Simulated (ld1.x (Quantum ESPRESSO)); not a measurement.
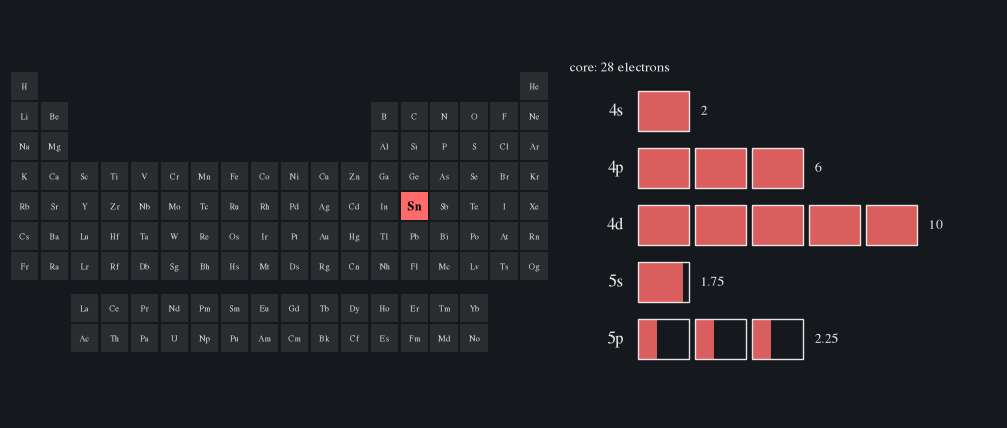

**Figure 1.** Left, the place of tin in the periodic table; right, the valence shells of the reference configuration: a box for each of the 2l + 1 orbitals, shaded by the share of the shell that is filled, with the electron count at the right. The shells are those of the unaltered input.

# Run report: Sn, pseudopotential generation

Tin (Sn, Z = 50), core [Ar] 3d10, reference valence 4s2 4p6 4d10 5s1.75 5p2.25, valence charge 22. (This line and the method describe the unaltered input from which the odd one was made.) Level asked for: TM potential, LDA (PZ), scalar-relativistic, made with ld1.x (Quantum ESPRESSO) 7.5.

### Input file
```
 &input
   title='Sn', zed=50., rel=1, dft='PZ', iswitch=3,
   config='[Kr] 4d10 5s1.75 5p2.25',
   nld=3, rlderiv=1.85, eminld=-12.0, emaxld=5.0, deld=0.04
 /
 &inputp
   pseudotype=2, tm=.true., lloc=0,
   nlcc=.false.,
   file_pseudopw='Sn.UPF', file_wfcaegen='ae.wfc', file_wfcncgen='nc.wfc', file_beta='beta', file_chi='chi'
 /
3
4P  2  1   6.00   0.00  0.90  0.90  0.0
4D  3  2  10.00   0.00  1.70  1.70  0.0
4S  1  1   2.00   0.00  0.95  0.95  0.0
 &test
   configts(1)='4s2 4p6 4d10 5s1.75 5p2.25'
 /
```

Command:
```bash
ld1.x < Sn.in > Sn.out
```

### Output
```
     Program LD1 v.7.5

 %%%%%%%%%%%%%%%%%%%%%%%%%%%%%%%%%%%%%%%%%%%%%%%%%%%%%%%%%%%%%%%%%%%%%%%%%%%%%%
     Error in routine read_psconfig (3):
     ps-label wrong?
 %%%%%%%%%%%%%%%%%%%%%%%%%%%%%%%%%%%%%%%%%%%%%%%%%%%%%%%%%%%%%%%%%%%%%%%%%%%%%%

     stopping ...
```

### What the run reported

| quantity | value |
| --- | --- |
| outcome | refused by the program |
| hardware | 1 CPU thread, shared host |

### Diagnosis

One thing in this input was made wrong on purpose: angular momentum of 4S typed wrongly. The generator stopped with the message “read_psconfig: ps-label wrong?”.

Cost: the run behind this lasted 0.02 s of wall time on one thread (processor not recorded).
